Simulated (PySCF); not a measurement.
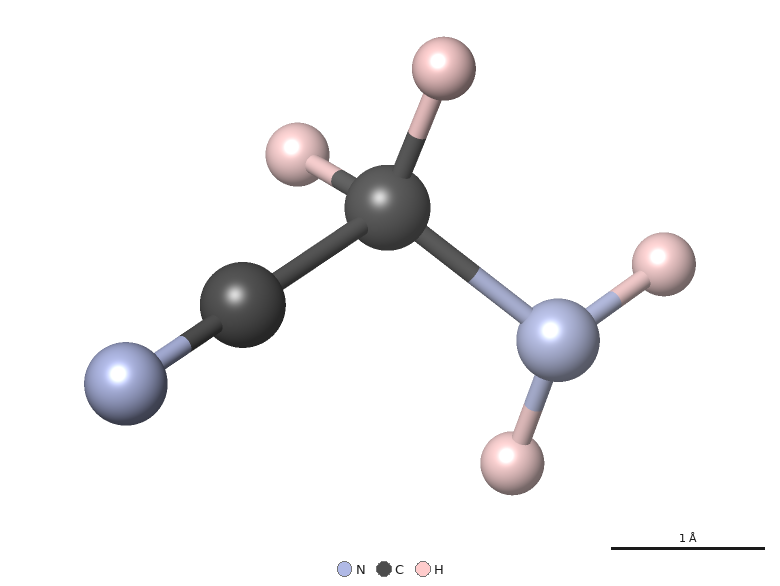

Simulated data, not a measurement (program: PySCF).

A ball-and-stick model of a molecule.

Question: Count the atoms of each element.

Answer: C2H4N2, 8 atoms: 2 carbon, 4 hydrogen and 2 nitrogen.

Question: Write the SMILES.

Answer: N#CCN

Time and hardware: the PBE0-D3(BJ)/def2-SVP geometry optimisation behind this (8 atoms in its input) needed 7.8 s of wall time on one thread (processor not recorded).
